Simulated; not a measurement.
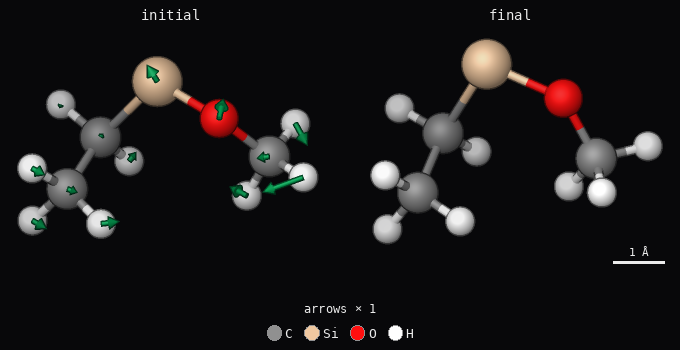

The structure of C₃H₈OSi (coarse preliminary run) before (left) and after (right) a relaxation, at one scale. The green arrows give the displacements, at their true length.

The picture is a ball-and-stick view, seen at a tilt.

The start comes from a force field.

Computed with RKS PBE-D4/def2-SVP.

Input file:
```yaml
crystal:
  periodic: [false, false, false]
  atoms:
    - {symbol: C, position_ang: [-1.222300, 1.359100, 0.223400]}
    - {symbol: C, position_ang: [0.238600, 1.280800, 0.337000]}
    - {symbol: Si, position_ang: [0.825200, -0.184200, 1.294300]}
    - {symbol: O, position_ang: [0.399000, -1.634900, 0.706300]}
    - {symbol: C, position_ang: [0.777400, -2.082000, -0.584100]}
    - {symbol: H, position_ang: [-1.748900, 1.505600, 1.192300]}
    - {symbol: H, position_ang: [-1.504000, 2.298100, -0.364000]}
    - {symbol: H, position_ang: [-1.661600, 0.551900, -0.305500]}
    - {symbol: H, position_ang: [0.631000, 2.213400, 0.849200]}
    - {symbol: H, position_ang: [0.677400, 1.248000, -0.645000]}
    - {symbol: H, position_ang: [0.330700, -3.058700, -0.746100]}
    - {symbol: H, position_ang: [0.460400, -1.382900, -1.337800]}
    - {symbol: H, position_ang: [1.817500, -2.148900, -0.605100]}
basis:
  gaussian: {orbitals: def2-SVP}
hamiltonian: {xc: pbe, dispersion: d4}
relax: {f_tol: 0.03, max_steps: 200}
```

Q: Summarise the run.

A: The largest move after the best rigid fit is that of H11, 0.88 Å. By element the largest moves are H 0.88 Å, O 0.53 Å, Si 0.42 Å, C 0.27 Å. Some distances before and after: C2–Si3 1.846 → 1.944 Å, C1–C2 1.467 → 1.541 Å, C5–H13 1.042 → 1.112 Å, Si3–O4 1.622 → 1.690 Å. Bond angles that change, for instance: C2–Si3–O4 116.0° → 102.8°, Si3–O4–C5 122.8° → 134.4°, H6–C1–H7 102.9° → 106.7°. Among other motions, groups turn about O4–C5 by about 65°, Si3–O4 by about 60°. After 13 accepted moves (14 points after the start) the energy has fallen by 23.4 kcal/mol. The largest force component goes from 3.6 to 0.021 eV/Å. The line search rejected the trial step at point 7 of the run, counted from 0. The run took about 60 core-seconds on a shared host.
